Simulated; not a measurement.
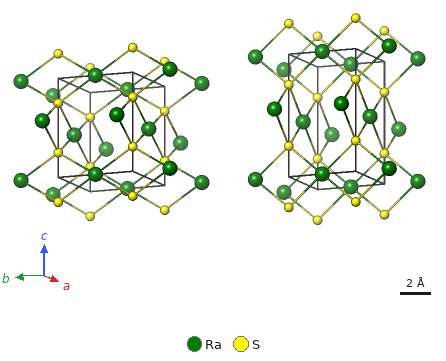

Two geometries of solid RaS (built on the PtS type) (coarse preliminary run), drawn at one scale. One is the start of a relaxation, the other its converged end. Style: ball-and-stick. Shown: the cell of the calculation, from a free direction.

All numbers below come from DFT PBEsol, scalar-relativistic, plane waves, PAW. Set-up: plane-wave cutoff 600 eV; k-point mesh 4 × 4 × 4; occupations gaussian; smearing width 0.05 eV; no spin polarisation; cell relaxed at fixed volume; force threshold 0.04 eV/Å; at most 40 steps.

### Which geometry has the lower energy?

The right one is the relaxed one. The energy falls by 0.988 eV per cell of the calculation in 5 accepted moves (6 points after the start). All forces vanish by symmetry, so only the cell relaxes. The pressure goes from −2.07 to −2.63 GPa. At 1 point the geometry stayed and the basis and grid were re-selected for the new cell (energy shift of 0.6 meV per cell of the calculation at most each time). The atoms keep their places relative to the cell (all moves are under 0.005 Å). The drawn cell changes at constant volume: a = b 5.485 → 4.929 Å (−10.1 %), c 6.828 → 8.455 Å (+23.8 %). Some distances before and after: Ra–S 3.230 → 3.247 Å. Bond angles that change, for instance: S–Ra–S 116.2° → 98.8°, Ra–S–Ra 116.2° → 98.8°, S–Ra–S 63.8° → 81.2°. The space group stays P4_2/mmc (No. 131).

Cost: the PBEsol fixed-volume relaxation behind this (4 atoms in its input) took 34 s of wall time on 4 threads (processor not recorded). The program was a development build.
